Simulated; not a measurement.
```sh
dft run in.yaml --threads 2 --pin off --events-out ev --progress --plain --max-ram 4352MiB
```

```yaml
crystal:
  periodic: [false, false, false]
  atoms:
    - {symbol: C, position_ang: [-0.586165, 0.963876, -0.233469]}
    - {symbol: Si, position_ang: [0.946272, 0.283172, -0.741313]}
    - {symbol: C, position_ang: [0.876158, -1.344195, 0.290114]}
    - {symbol: N, position_ang: [0.964559, -2.355908, 0.851848]}
    - {symbol: H, position_ang: [-0.902730, 1.929793, -0.630129]}
    - {symbol: H, position_ang: [-1.298095, 0.523261, 0.462947]}
basis:
  gaussian: {orbitals: "def2-TZVPPD.json"}
total_charge: -1
hamiltonian: {xc: pbe0, dispersion: d4}
output: {orbitals: {seedname: orbitals}}
```

Describe the molecule in this file.

It has 6 atoms: 2 carbon, 2 hydrogen, 1 nitrogen and 1 silicon (C2H2NSi(-)). This geometry has Cs symmetry. All atoms lie on one plane. Coordination: 1 C trigonal planar; 1 Si bent; 1 C linear.

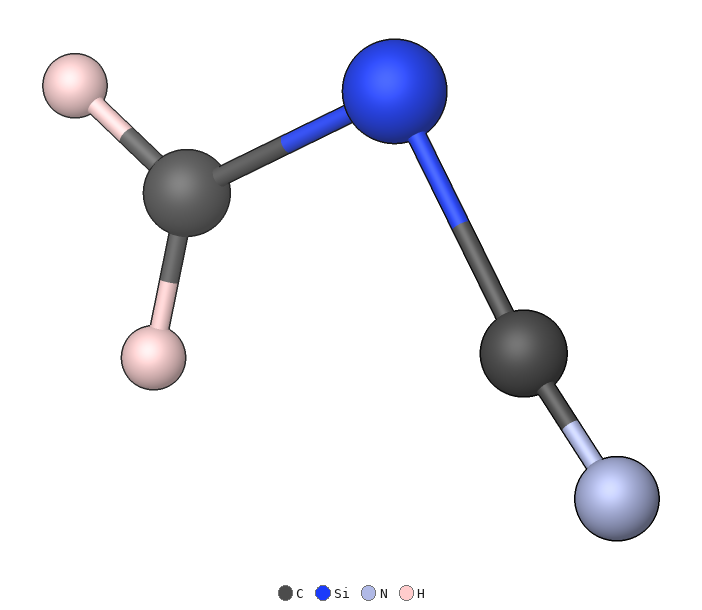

Cost: the PBE0-D4/def2-TZVPPD run behind this (6 atoms in its input) took 1.8 s (wall time) on 2 threads of Intel Xeon 6975P-C. The host was shared, so the time is rough. The program was a development build.
